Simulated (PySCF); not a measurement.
Input

```
{"job": {"kind": "nmr", "xc": "PBE0", "basis": "pcSseg-1"}, "charge": 0, "multiplicity": 1}
C      3.624430     0.248140    -0.678743
C      2.465996     0.530180     0.292558
Al     1.078592    -0.862715     0.008689
F      1.500105    -2.432584    -0.304583
Cl    -0.348441    -0.225870    -1.546639
Al    -1.998000    -0.088668    -0.043461
C     -2.210594     1.845844     0.350571
C     -3.181920    -1.635215    -0.424567
Cl    -0.531440    -0.843379     1.487520
H      4.011032    -0.757941    -0.523206
H      3.283980     0.312148    -1.711542
H      4.444121     0.953548    -0.544025
H      2.118787     1.557435     0.131258
H      2.871512     0.525383     1.311203
H     -2.660447     2.385016    -0.488912
H     -2.880019     2.012435     1.199861
H     -1.277086     2.370590     0.587426
H     -2.630694    -2.564306    -0.618872
H     -3.866611    -1.852142     0.401614
H     -3.818452    -1.467221    -1.298879
```

Command:

```sh
OMP_NUM_THREADS=1 python probes_run.py task.json out
```

Geometry: GFN2-xTB.

Theory: PySCF, PBE0/pcSseg-1, SCF density, gas phase, non-relativistic.

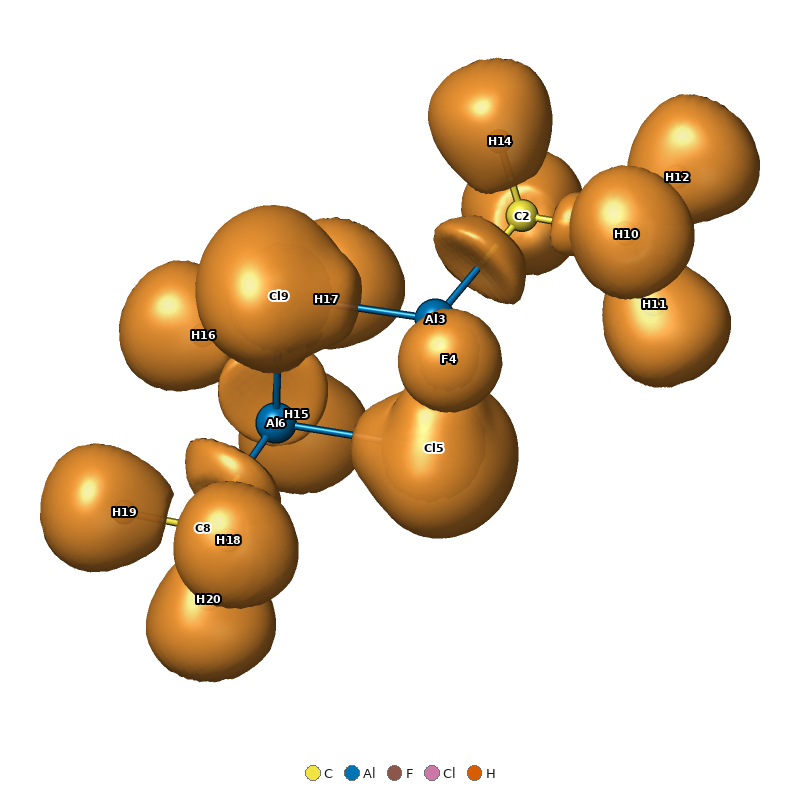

C$_{4}$H$_{11}$Al$_{2}$Cl$_{2}$F. Isosurface of the electron localisation function at 0.8 (orange), seen at an oblique angle. Core shells and regions of very low density are left out.

Q: Describe the localisation domains.

A: At this value the surface marks out three regions between bonded Al–C atoms (shared pairs), one region between bonded C–C atoms (shared pairs), eleven regions around hydrogen nuclei, two regions on Cl in which the atom's valence shell and bonds are merged and one region wrapped around F (its valence shell). Along the contacts the grid gives the following. C–C (1.54 Å): the ELF peaks at about 0.95 between the atoms, as expected for a shared electron pair. Al–F (1.66 Å): the ELF peaks at about 0.85 in the valence shell of F, 0.6 Å from its nucleus, and is about 0.25 at the midpoint.

Cost: the PBE0/pcSseg-1 NMR shielding run behind this (20 atoms in its input) took 1.8 min of wall time on one thread of Arm Neoverse N1, with a peak memory of 1.1 GiB. The host was shared with other jobs.
